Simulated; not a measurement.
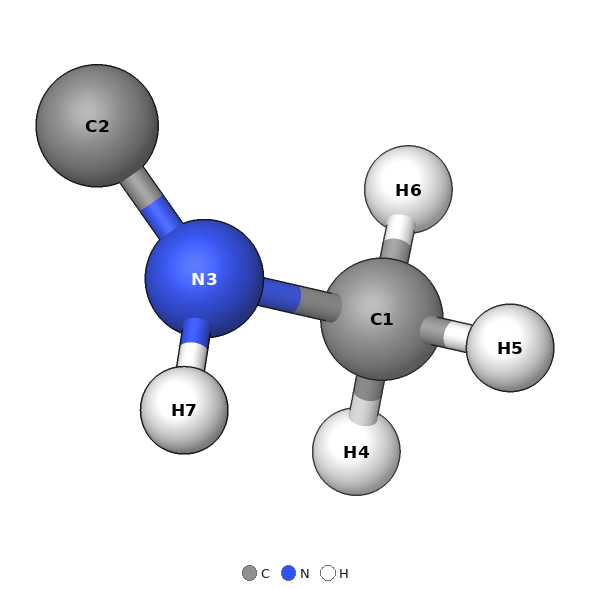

The atoms are numbered. State: charge −1, singlet. The computed structure is the end point of a PBE0-D4/def2-TZVPD optimisation. No frequency run is at hand to confirm it as a minimum.

What is the geometry at C1?

Answer. C1 has 4 neighbours (N3 at 1.48, H4 at 1.10, H5 at 1.10, H6 at 1.09 Å); the arrangement is tetrahedral.

Describe the coordination of atom 3.

Answer. N3 has 3 neighbours (C1 at 1.48, C2 at 1.26, H7 at 1.08 Å); the arrangement is trigonal planar.

The PBE0-D4/def2-TZVPD run behind this (7 atoms in its input) took 17 s on 2 threads of Arm Neoverse V1. The host was shared, so the time is rough. The program was a development build.
